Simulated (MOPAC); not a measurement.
# C₂H₇In: frequency calculation (part 1 of 3)

System: C₂H₇In.
Method: PM6-D3, closed shell, dispersion D3 (MOPAC 23.2.5).

The geometry was optimised with PM6-D3.

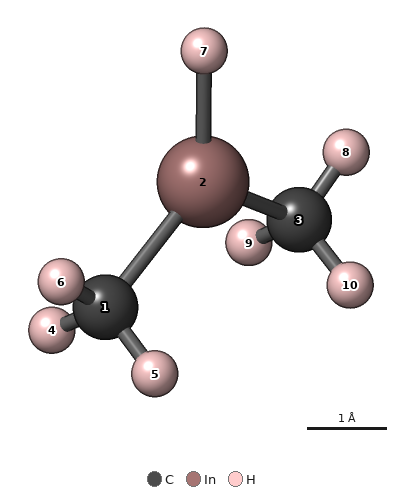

Figure 1. The structure (ball-and-stick view, seen at a tilt; atoms are numbered from 1 in the order of the input). Sticks mark near contacts. Bond lengths as drawn: C–H 1.08 Å, C–In 2.14 Å and H–In 1.84 Å.

Input (run.mop)
```
PM6-D3 THERMO(298,398,100) FORCE AUX(PRECISION=9) THREADS=1

[CH3][InH][CH3]
C -1.214671 1 1.061256 1 -0.835839 1
In 0.703372 1 0.464188 1 -0.111603 1
C 0.740431 1 -1.412483 1 0.906583 1
H -1.565791 1 0.326067 1 -1.547591 1
H -1.905066 1 1.112293 1 -0.004482 1
H -1.144073 1 2.028291 1 -1.313294 1
H 2.208451 1 1.488822 1 -0.347772 1
H 1.743844 1 -1.629457 1 1.244504 1
H 0.406441 1 -2.186784 1 0.228889 1
H 0.070029 1 -1.365824 1 1.754423 1
```

Run on 1 thread of Arm Neoverse N1, 90 GiB of memory available, shared host.

Launch command:
```bash
mopac run.mop
```

The program's output
```
MOPAC v23.2.5
PM6-D3 CALCULATION RESULTS

 *  PM6-D3     - CORRECT DISPERSION USING D3 METHOD
 *  FORCE      - FORCE CALCULATION SPECIFIED
 *  THREADS=1  - MULTI-THREADING NOT USED
 *  AUX        - OUTPUT AUXILIARY INFORMATION
 *  THERMO     - THERMODYNAMIC QUANTITIES TO BE CALCULATED
PM6-D3 THERMO(298,398,100) FORCE AUX(PRECISION=9) THREADS=1

 [CH3][InH][CH3]
   ATOM   CHEMICAL          X               Y               Z
  NUMBER   SYMBOL      (ANGSTROMS)     (ANGSTROMS)     (ANGSTROMS)

     1       C         -1.21467100  *   1.06125600  *  -0.83583900  *
     2      In          0.70337200  *   0.46418800  *  -0.11160300  *
     3       C          0.74043100  *  -1.41248300  *   0.90658300  *
     4       H         -1.56579100  *   0.32606700  *  -1.54759100  *
     5       H         -1.90506600  *   1.11229300  *  -0.00448200  *
     6       H         -1.14407300  *   2.02829100  *  -1.31329400  *
     7       H          2.20845100  *   1.48882200  *  -0.34777200  *
     8       H          1.74384400  *  -1.62945700  *   1.24450400  *
     9       H          0.40644100  *  -2.18678400  *   0.22888900  *
    10       H          0.07002900  *  -1.36582400  *   1.75442300  *

          CARTESIAN COORDINATES

    NO.       ATOM           X           Y           Z

     1         C         -1.2147      1.0613     -0.8358
     2        In          0.7034      0.4642     -0.1116
     3         C          0.7404     -1.4125      0.9066
     4         H         -1.5658      0.3261     -1.5476
     5         H         -1.9051      1.1123     -0.0045
     6         H         -1.1441      2.0283     -1.3133
     7         H          2.2085      1.4888     -0.3478
     8         H          1.7438     -1.6295      1.2445
     9         H          0.4064     -2.1868      0.2289
    10         H          0.0700     -1.3658      1.7544

           Empirical Formula: C2 H7 In  =    10 atoms

      MOLECULAR POINT GROUP   :   C2v

      RHF CALCULATION, NO. OF DOUBLY OCCUPIED LEVELS = 9

          HEAT OF FORMATION =      40.634716 KCALS/MOLE

          CARTESIAN COORDINATE DERIVATIVES

   NUMBER  ATOM         X            Y            Z

     1       C      0.007991     0.005839    -0.004089
     2      In      0.006804     0.016603     0.006708
     3       C      0.003394     0.010401     0.023713
     4       H      0.012977    -0.013908    -0.020983
     5       H     -0.016310     0.004065     0.004084
     6       H      0.000604     0.002447     0.009901
     7       H     -0.010825    -0.017846    -0.000541
     8       H      0.009035     0.007087     0.002653
     9       H      0.000961    -0.009273    -0.025163
    10       H     -0.014632    -0.005414     0.003715

 DIPOLE           X         Y         Z       TOTAL
 POINT-CHG.     1.108    -1.739     0.001     2.061
 HYBRID        -0.668     1.049     0.001     1.244
 SUM            0.439    -0.689     0.002     0.817

          GRADIENT NORM =   0.06262

          MOLECULAR WEIGHT =  145.90

          ROTATIONAL CONSTANTS IN CM(-1)

          A =    0.38806782   B =    0.15512377   C =    0.11559465

           PRINCIPAL MOMENTS OF INERTIA IN UNITS OF 10**(-40)*GRAM-CM**2

          A =       72.1337   B =      180.4543   C =      242.1630

          ORIENTATION OF MOLECULE IN FORCE CALCULATION

    NO.       ATOM         X         Y         Z

     1          C      -2.0108   -0.1956   -0.0000
     2         In       0.1246   -0.1956   -0.0000
     3          C       1.0279    1.7393   -0.0000
     4          H      -2.3621    0.3002    0.8951
     5          H      -2.3633    0.3437   -0.8691
     6          H      -2.3797   -1.2112   -0.0246
     7          H       1.1099   -1.7448    0.0005
     8          H       2.1045    1.6442   -0.0090
     9          H       0.7146    2.2736    0.8870
    10          H       0.7002    2.2804   -0.8777

    FIRST DERIVATIVES WILL BE USED IN THE CALCULATION OF SECOND DERIVATIVES

          ESTIMATED TIME TO COMPLETE CALCULATION =        0.47 SECONDS

    FOR POINT-GROUP C2v  THERE ARE   4 UNIQUE SYMMETRY FUNCTIONS.

 STEP:   1 TIME =     0.00 SECS, INTEGRAL =      0.00 TIME LEFT: 172799.99
 STEP:   2 TIME =     0.00 SECS, INTEGRAL =      0.01 TIME LEFT: 172799.98
 STEP:   3 TIME =     0.00 SECS, INTEGRAL =      0.01 TIME LEFT: 172799.98
 STEP:   4 TIME =     0.00 SECS, INTEGRAL =      0.02 TIME LEFT: 172799.98
 STEP:   5 TIME =     0.01 SECS, INTEGRAL =      0.02 TIME LEFT: 172799.97
 STEP:   6 TIME =     0.00 SECS, INTEGRAL =      0.03 TIME LEFT: 172799.96
 STEP:   7                       INTEGRAL =      0.03 TIME LEFT: 172799.96
 STEP:   8                       INTEGRAL =      0.03 TIME LEFT: 172799.96
 STEP:   9                       INTEGRAL =      0.03 TIME LEFT: 172799.96
 STEP:  10 TIME =     0.00 SECS, INTEGRAL =      0.03 TIME LEFT: 172799.96
 STEP:  11 TIME =     0.00 SECS, INTEGRAL =      0.04 TIME LEFT: 172799.96
 STEP:  12 TIME =     0.00 SECS, INTEGRAL =      0.04 TIME LEFT: 172799.95
 STEP:  13                       INTEGRAL =      0.04 TIME LEFT: 172799.95
 STEP:  14                       INTEGRAL =      0.04 TIME LEFT: 172799.95
 STEP:  15                       INTEGRAL =      0.04 TIME LEFT: 172799.95
 STEP:  16 TIME =     0.00 SECS, INTEGRAL =      0.04 TIME LEFT: 172799.95
 STEP:  17 TIME =     0.00 SECS, INTEGRAL =      0.05 TIME LEFT: 172799.95
 STEP:  18 TIME =     0.00 SECS, INTEGRAL =      0.05 TIME LEFT: 172799.94
 STEP:  19 TIME =     0.00 SECS, INTEGRAL =      0.05 TIME LEFT: 172799.94
 STEP:  20 TIME =     0.00 SECS, INTEGRAL =      0.06 TIME LEFT: 172799.93
 STEP:  21 TIME =     0.01 SECS, INTEGRAL =      0.07 TIME LEFT: 172799.93
 STEP:  22                       INTEGRAL =      0.07 TIME LEFT: 172799.93
 STEP:  23                       INTEGRAL =      0.07 TIME LEFT: 172799.93
 STEP:  24                       INTEGRAL =      0.07 TIME LEFT: 172799.93
 STEP:  25                       INTEGRAL =      0.07 TIME LEFT: 172799.93
 STEP:  26                       INTEGRAL =      0.07 TIME LEFT: 172799.93
 STEP:  27                       INTEGRAL =      0.07 TIME LEFT: 172799.93
 STEP:  28                       INTEGRAL =      0.07 TIME LEFT: 172799.93
 STEP:  29                       INTEGRAL =      0.07 TIME LEFT: 172799.93
 STEP:  30                       INTEGRAL =      0.07 TIME LEFT: 172799.93

(To convert to Hartree/Bohr^2, multiply by (10^(-21) x N x a0^2)/(4.184 x 627.51) =  0.0642)

           FORCE MATRIX IN MILLIDYNES/ANGSTROM

                  C  1      In  2       C  3       H  4       H  5       H  6
 ------------------------------------------------------------------------------
     C    1   9.639547
    In    2   2.347653   7.914814
     C    3   0.167304   2.347753   9.639547
     H    4   3.677544   0.391430   0.026193   4.269302
     H    5   3.677734   0.391025   0.026168   0.459111   4.269302
     H    6   3.687901   0.381206   0.022790   0.455624   0.455008   4.277363
     H    7   0.109086   3.885021   0.109059   0.019379   0.019214   0.012944
     H    8   0.022848   0.381294   3.688053   0.002535   0.002535   0.005091
     H    9   0.026168   0.391396   3.677734   0.007719   0.003860   0.002602
     H   10   0.026144   0.391269   3.677661   0.003860   0.007719   0.002565

                  H  7       H  8       H  9       H 10
 ------------------------------------------------------
     H    7   3.878930
     H    8   0.012908   4.277363
     H    9   0.019568   0.455008   4.269302
     H   10   0.019509   0.455624   0.459111   4.269302

          HEAT OF FORMATION =      40.634716 KCALS/MOLE

          ZERO POINT ENERGY      46.193 KCAL/MOL

           NORMAL COORDINATE ANALYSIS (Total motion = 1 Angstrom)

   Root No.       1         2         3         4         5         6         7         8

                 1 A1      1 B1      1 A2      2 B1      1 B2      2 A1      2 B2      2 A2

                 141.3     176.8     224.7     362.5     483.4     622.1     646.2     731.9

           1    0.0107    0.0000    0.0000   -0.0000   -0.0066    0.1269    0.1281    0.0000
           2    0.0939    0.0001    0.0000    0.0000    0.0107    0.0012   -0.0054   -0.0002
           3   -0.0001    0.0194   -0.0091    0.0176   -0.0001    0.0000   -0.0000    0.0307
           4    0.0108    0.0000    0.0000   -0.0000   -0.0056   -0.0093   -0.0232    0.0000
           5   -0.0170   -0.0000   -0.0000   -0.0000   -0.0035    0.0146   -0.0147    0.0000
           6    0.0000   -0.0051    0.0000   -0.0110    0.0000   -0.0000    0.0000    0.0000
           7   -0.0896   -0.0001   -0.0000    0.0000    0.0069   -0.0548    0.0493   -0.0002
           8    0.0300    0.0000    0.0000   -0.0000   -0.0105   -0.1144    0.1184    0.0001
           9   -0.0000    0.0194    0.0091    0.0177    0.0000    0.0000    0.0000   -0.0307
          10    0.0469    0.0114   -0.0053    0.0630    0.0245    0.1134    0.1365   -0.1978
          11    0.1170    0.1334    0.1411   -0.0091    0.0339   -0.0015    0.0103   -0.0030
          12    0.0022   -0.0527   -0.0926    0.0511    0.0014    0.0019    0.0022   -0.0581
          13    0.0470   -0.0114    0.0053   -0.0630    0.0246    0.1134    0.1365    0.1979
          14    0.1174   -0.1332   -0.1411    0.0092    0.0339   -0.0015    0.0103    0.0027
          15   -0.0022   -0.0527   -0.0926    0.0511   -0.0016   -0.0019   -0.0023   -0.0581
          16   -0.0578   -0.0000    0.0000   -0.0000   -0.0615    0.1283    0.0804   -0.0000
          17    0.1197    0.0001    0.0000    0.0000    0.0320   -0.0039    0.0080   -0.0002
          18   -0.0004    0.1779    0.1532    0.0345   -0.0001    0.0000   -0.0000   -0.0568
          19    0.0108   -0.0000   -0.0000   -0.0000    0.5586   -0.0099   -0.0058    0.0001
          20   -0.0169   -0.0000   -0.0000   -0.0000    0.3558    0.0156   -0.0037    0.0001
          21    0.0001   -0.0251   -0.0000    0.5582    0.0000   -0.0000    0.0000    0.0000
          22   -0.0840   -0.0001   -0.0000    0.0000    0.0030   -0.0508    0.0412   -0.0001
          23    0.1030    0.0001    0.0000   -0.0000   -0.0692   -0.1179    0.0694    0.0001
          24   -0.0002    0.1778   -0.1532    0.0345    0.0001   -0.0000    0.0000    0.0568
          25   -0.1259   -0.1257    0.1256   -0.0183    0.0410   -0.0466    0.0670   -0.0864
          26    0.0070    0.0461   -0.0644   -0.0610    0.0079   -0.1034    0.1193   -0.1780
          27    0.0023   -0.0527    0.0926    0.0511   -0.0015    0.0019   -0.0023    0.0581
          28   -0.1262    0.1256   -0.1256    0.0184    0.0411   -0.0466    0.0671    0.0861
          29    0.0071   -0.0461    0.0644    0.0609    0.0079   -0.1034    0.1193    0.1782
          30   -0.0022   -0.0527    0.0926    0.0511    0.0015   -0.0019    0.0023    0.0581

   Root No.       9        10        11        12        13        14        15        16

                 3 B2      3 B1      3 A1      4 B2      4 A1      3 A2      4 B1      5 B2

                 768.6     772.6     791.9    1229.6    1237.9    1270.0    1270.4    1271.0

           1    0.0058   -0.0000   -0.0001   -0.0339    0.0343    0.0000   -0.0000   -0.0012
           2    0.0292    0.0001   -0.0323    0.0011   -0.0013   -0.0001    0.0000   -0.0238
           3    0.0002   -0.0322   -0.0002   -0.0000   -0.0001   -0.0231   -0.0233    0.0001
           4   -0.0029   -0.0000   -0.0019   -0.0003    0.0001    0.0000    0.0000    0.0000
           5   -0.0019   -0.0000    0.0030   -0.0002   -0.0002    0.0000    0.0000    0.0000
           6   -0.0000    0.0048    0.0000   -0.0000    0.0000   -0.0000    0.0000   -0.0000
           7    0.0289    0.0000    0.0293   -0.0133   -0.0134   -0.0001   -0.0000   -0.0221
           8   -0.0071   -0.0000   -0.0136   -0.0312   -0.0316    0.0000    0.0000    0.0090
           9   -0.0001   -0.0322   -0.0001    0.0001   -0.0001    0.0231   -0.0234   -0.0001
          10   -0.1010    0.1842    0.1111    0.1441   -0.1449   -0.0600   -0.0593   -0.0291
          11   -0.0476    0.0023    0.0457    0.0219   -0.0193   -0.1103   -0.1100    0.1609
          12   -0.0030    0.0504    0.0050    0.0514   -0.0537    0.0297    0.0296   -0.1101
          13   -0.1014   -0.1840    0.1111    0.1441   -0.1448    0.0599    0.0595   -0.0292
          14   -0.0476   -0.0020    0.0455    0.0219   -0.0194    0.1104    0.1095    0.1609
          15    0.0036    0.0504   -0.0056   -0.0514    0.0534    0.0299    0.0292    0.1102
          16    0.2102   -0.0002   -0.2166    0.1446   -0.1431    0.0001    0.0000    0.0719
          17   -0.0545    0.0001    0.0550   -0.0571    0.0570   -0.0001   -0.0000   -0.0371
          18    0.0002    0.0474   -0.0001   -0.0001    0.0001    0.2188    0.2198    0.0000
          19    0.0466   -0.0001   -0.0021   -0.0024   -0.0001    0.0000    0.0000   -0.0015
          20    0.0297   -0.0001    0.0033   -0.0015    0.0001    0.0000    0.0000   -0.0010
          21   -0.0002   -0.0724    0.0002   -0.0001    0.0002   -0.0000   -0.0007   -0.0000
          22    0.0395   -0.0000    0.0418    0.0094    0.0089   -0.0000   -0.0000   -0.0032
          23    0.2135   -0.0004    0.2195    0.1551    0.1538    0.0001    0.0000    0.0808
          24   -0.0001    0.0474    0.0001    0.0000    0.0000   -0.2187    0.2199    0.0003
          25   -0.0860   -0.0796   -0.0885    0.0807    0.0788   -0.1252    0.1246    0.1337
          26   -0.0718   -0.1658   -0.0814    0.1212    0.1232   -0.0077    0.0074   -0.0945
          27    0.0033    0.0504    0.0052   -0.0513   -0.0537   -0.0297    0.0294    0.1102
          28   -0.0859    0.0801   -0.0882    0.0808    0.0788    0.1254   -0.1246    0.1333
          29   -0.0713    0.1660   -0.0814    0.1213    0.1230    0.0076   -0.0075   -0.0945
          30   -0.0032    0.0504   -0.0054    0.0515    0.0534   -0.0299    0.0294   -0.1101

   Root No.      17        18        19        20        21        22        23        24

                 5 A1      6 A1      4 A2      5 B1      6 B2      7 A1      7 B2      8 A1

                1277.0    2566.0    2715.7    2717.2    2721.6    2722.3    2793.7    2797.7
```

Cost: the MOPAC run behind this (10 atoms in its input) took 0.1 s (wall time) on one thread of Arm Neoverse N1. The machine was shared, so the time is rough.
